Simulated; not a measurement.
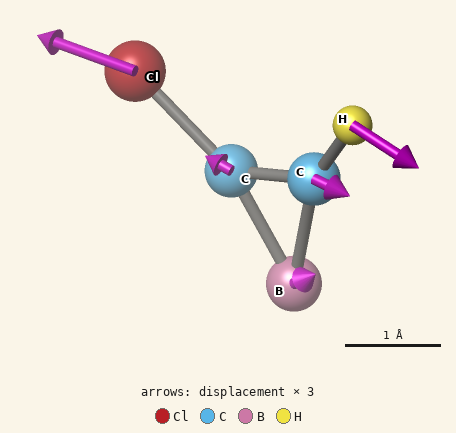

A relaxation of C2HBCl (multiplicity 2). The starting structure is drawn; purple arrows show the displacements, 3 times their true length. The two geometries are superimposed by the best rigid fit.

A ball-and-stick model, seen from a free direction.



Theory: UKS PBE-D4/def2-SVP. Settings: force threshold 0.03 eV/Å; at most 250 steps.

**What did the optimiser do to the structure, and how much energy did it gain?**

The atom that moves furthest after the best rigid fit is the Cl atom (0.42 Å). By element the largest moves are Cl 0.42 Å, H 0.29 Å, C 0.15 Å, B 0.13 Å. Near-neighbour distances that change, for instance: C–Cl 2.317 → 2.879 Å, C–C 1.121 → 1.369 Å, C–Cl 1.459 → 1.703 Å, B–C 1.574 → 1.493 Å. Bond angles that change, for instance: B–C–C 75.7° → 62.9°, Cl–C–C 127.3° → 139.0°, C–B–C 43.6° → 54.7°. The energy falls by 428.0 kJ/mol in 7 geometry steps. The largest force component goes from 17 to 0.0056 eV/Å. The run took 13 s on 2 threads of Arm Neoverse V1 (shared host).
